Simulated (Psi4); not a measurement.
# PBE/6-31G(d) (spherical functions, sweep point 4) run of C2H2Zn (SMILES C#[C][ZnH])

Aim: the vertical electron affinity of C2H2Zn at PBE/6-31G* (spherical functions, sweep point 4), from 2 runs. 

The results are computed with Psi4 1.11.

4 further runs of the same task are left out: 4 that didn't finish.

### 1 Starting point

C2H2Zn has 5 atoms, charge 0, and is taken as a singlet. As SMILES, `C#[C][ZnH]`. Geometry: a GFN2-xTB relaxation, a rough one for these elements and not checked as a minimum.

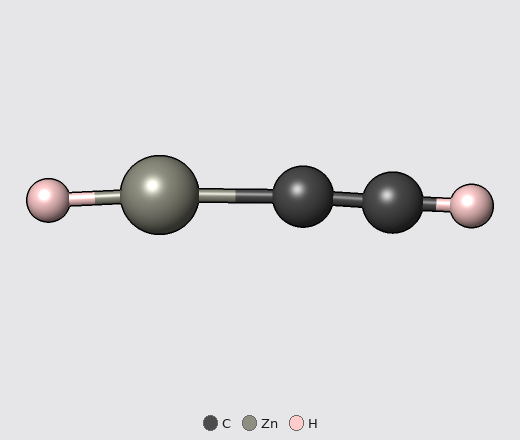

The structure, seen from a chosen angle (carbon dark grey, zinc grey, hydrogen pink).

### 2 The energy at PBE/6-31G(d) (spherical functions, sweep point 4)

job.py

```python
import psi4

psi4.set_memory('1600 MB')
psi4.set_num_threads(1)
psi4.set_output_file('psi4.out', False)

molecule = psi4.geometry("""
0 1
C     -1.285040     0.639040     0.651830
C     -0.307100     0.108910     0.192130
Zn     1.261650    -0.653890    -0.609970
H     -2.143850     1.085920     1.071110
H      2.474320    -1.179980    -1.305100
symmetry c1
""")

psi4.set_options({
    'basis': '6-31G*',
    'puream': True,
    'scf_type': 'pk',
    'dft_radial_points': 99,
    'dft_spherical_points': 590,
})

e = psi4.energy('pbe', molecule=molecule)
print(f'pbe energy: {e:.10f} Eh')
```

Started as:

```sh
python job.py
```

psi4.out:

```text
[...]
  Running in c1 symmetry.
[...]
  Nuclear repulsion =  116.502717968880361
[...]
  Multiplicity = 1
[...]
  Nalpha       = 22
  Nbeta        = 22
[...]
    Number of basis functions: 66
[...]
   @RKS iter   1: -1853.73546974243141   -8.04746e-01   4.53050e-02 ADIIS/DIIS
[...]
   @RKS iter  12: -1856.00295249878604   -1.42791e-09   1.75938e-07 DIIS
[...]
    Orbital Energies [Eh]
    ---------------------
    Doubly Occupied:
       1A   -345.712060     2A    -41.686838     3A    -36.761102
       4A    -36.758942     5A    -36.758933     6A     -9.879570
       7A     -9.871494     8A     -4.612098     9A     -3.045570
      10A     -3.043826    11A     -3.043808    12A     -0.653239
      13A     -0.481063    14A     -0.428407    15A     -0.383008
      16A     -0.382800    17A     -0.377615    18A     -0.377615
      19A     -0.319967    20A     -0.279672    21A     -0.236542
      22A     -0.236532
[...]
  @RKS Final Energy: -1856.00295249878604
   => Energetics <=
    Nuclear Repulsion Energy =            116.5027179688803614
    One-Electron Energy =               -2816.5762059013331964
    Two-Electron Energy =                 926.3505165421353240
    DFT Exchange-Correlation Energy =     -82.2799811084684194
    Empirical Dispersion Energy =           0.0000000000000000
    VV10 Nonlocal Energy =                  0.0000000000000000
    Total Energy =                      -1856.0029524987860441
[...]
 Multipole Moments:
 ------------------------------------------------------------------------------------
     Multipole            Electronic (a.u.)      Nuclear  (a.u.)        Total (a.u.)
 ------------------------------------------------------------------------------------
 L = 1.  Multiply by 2.5417464519 to convert [e a0] to [Debye]
 Dipole X            :          3.0797153           -3.1097969           -0.0300815
 Dipole Y            :         -1.6679165            1.6667957           -0.0011208
 Dipole Z            :         -1.4090571            1.4505815            0.0415244
 Magnitude           :                                                    0.0512877
[...]
```

Standard output:

```text
pbe energy: -1856.0029524988 Eh
```

Wall time 7.8 s (1 thread of Intel Xeon Platinum 8488C (Sapphire Rapids), shared host); peak memory 0.67 GiB.

### 3 The doublet anion at the same level

calc.py

```python
import psi4

psi4.set_memory(1600000000)
psi4.set_num_threads(1)
psi4.set_output_file('psi4.out', False)

mol = psi4.geometry("""
-1 2
C     -1.285040     0.639040     0.651830
C     -0.307100     0.108910     0.192130
Zn     1.261650    -0.653890    -0.609970
H     -2.143850     1.085920     1.071110
H      2.474320    -1.179980    -1.305100
symmetry c1
""")

psi4.set_options({
    'basis': '6-31G*',
    'reference': 'uks',
    'puream': True,
    'scf_type': 'pk',
    'dft_radial_points': 99,
    'dft_spherical_points': 590,
    'maxiter': 150,
})

result = psi4.energy('pbe')
print('E =', round(result, 9))
for k, v in sorted(psi4.core.scalar_variables().items()):
    print(f'{k:45s} {v:18.10f}')
```

Started as:

```sh
python calc.py
```

psi4.out:

```text
[...]
  Running in c1 symmetry.
[...]
  Nuclear repulsion =  116.502717968880361
[...]
  Multiplicity = 2
[...]
  Nalpha       = 23
  Nbeta        = 22
[...]
    Number of basis functions: 66
[...]
   @UKS iter   1: -1853.44989468047220   -5.19171e-01   4.59800e-02 DIIS/ADIIS
[...]
   @UKS iter  12: -1855.97440691931934   -2.54593e-08   6.85139e-07 DIIS
[...]
   @S^2 Observed:                7.524698058E-01
[...]
    Orbital Energies [Eh]
    ---------------------
    Alpha Occupied:
       1A   -345.494726     2A    -41.469891     3A    -36.545120
       4A    -36.542224     5A    -36.540859     6A     -9.689448
       7A     -9.685082     8A     -4.394527     9A     -2.830512
      10A     -2.827265    11A     -2.822386    12A     -0.468652
      13A     -0.304401    14A     -0.222508    15A     -0.168667
      16A     -0.164914    17A     -0.157716    18A     -0.157706
      19A     -0.117291    20A     -0.084220    21A     -0.054383
      22A     -0.053148    23A      0.110048
    Alpha Virtual:
      24A      0.120651    25A      0.178028    26A      0.222030
[...]
  @UKS Final Energy: -1855.97440691931934
   => Energetics <=
    Nuclear Repulsion Energy =            116.5027179688803614
    One-Electron Energy =               -2825.6102645564974409
    Two-Electron Energy =                 935.5834793804745004
    DFT Exchange-Correlation Energy =     -82.4503397121767421
    Empirical Dispersion Energy =           0.0000000000000000
    VV10 Nonlocal Energy =                  0.0000000000000000
    Total Energy =                      -1855.9744069193193354
[...]
 Multipole Moments:
 ------------------------------------------------------------------------------------
     Multipole            Electronic (a.u.)      Nuclear  (a.u.)        Total (a.u.)
 ------------------------------------------------------------------------------------
 L = 1.  Multiply by 2.5417464519 to convert [e a0] to [Debye]
 Dipole X            :          2.6596317           -3.1097969           -0.4501652
 Dipole Y            :         -1.3735901            1.6667957            0.2932056
 Dipole Z            :         -1.3227752            1.4505815            0.1278063
 Magnitude           :                                                    0.5522252
[...]
```

Standard output:

```text
E = -1855.974406919
CURRENT ENERGY                                  -1855.9744069193
CURRENT REFERENCE ENERGY                        -1855.9744069193
DD SOLVATION ENERGY                                 0.0000000000
DFT FUNCTIONAL TOTAL ENERGY                     -1855.9744069193
DFT TOTAL ENERGY                                -1855.9744069193
DFT VV10 ENERGY                                     0.0000000000
DFT XC ENERGY                                     -82.4503397122
GRID ELECTRONS ALPHA                               22.9999999651
GRID ELECTRONS BETA                                21.9999999889
GRID ELECTRONS TOTAL                               44.9999999540
NUCLEAR REPULSION ENERGY                          116.5027179689
ONE-ELECTRON ENERGY                             -2825.6102645565
PCM POLARIZATION ENERGY                             0.0000000000
PE ENERGY                                           0.0000000000
SCF ITERATION ENERGY                            -1855.9744069193
SCF ITERATIONS                                     12.0000000000
SCF TOTAL ENERGY                                -1855.9744069193
TWO-ELECTRON ENERGY                               935.5834793805
XC GRID RADIAL POINTS                              99.0000000000
XC GRID SPHERICAL POINTS                          590.0000000000
XC GRID TOTAL POINTS                           280083.0000000000
```

Run time: 11 s. Hardware: 1 thread of Intel Xeon Platinum 8488C (Sapphire Rapids), shared host; peak memory 0.67 GiB.

### 4 Summary of results

At PBE/6-31G* (spherical functions, sweep point 4):

| quantity | value |
| --- | --- |
| singlet C2H2Zn: total energy | -1856.00295 Eh |
| singlet C2H2Zn: dipole moment | 0.13 D |
| singlet C2H2Zn: HOMO energy | -6.44 eV |
| singlet C2H2Zn: LUMO energy | -1.41 eV |
| singlet C2H2Zn: HOMO–LUMO gap | 5.03 eV |
| doublet anion: total energy | -1855.97441 Eh |
| doublet anion: HOMO energy (highest over α and β) | 2.99 eV |
| doublet anion: LUMO energy (lowest over α and β) | 3.28 eV |
| doublet anion: ⟨S²⟩ | 0.752 |
| vertical electron affinity (to the doublet anion) | -0.777 eV |

In words: The anion lies 0.78 eV (17.9 kcal/mol) above the neutral: the electron isn't bound at this level, and such a value depends on the basis. Without diffuse functions anions come out too high. The HOMO (doublet anion) lies at positive energy, 2.99 eV, as semi-local functionals often give for anions; only total energies tell whether the electron is bound.
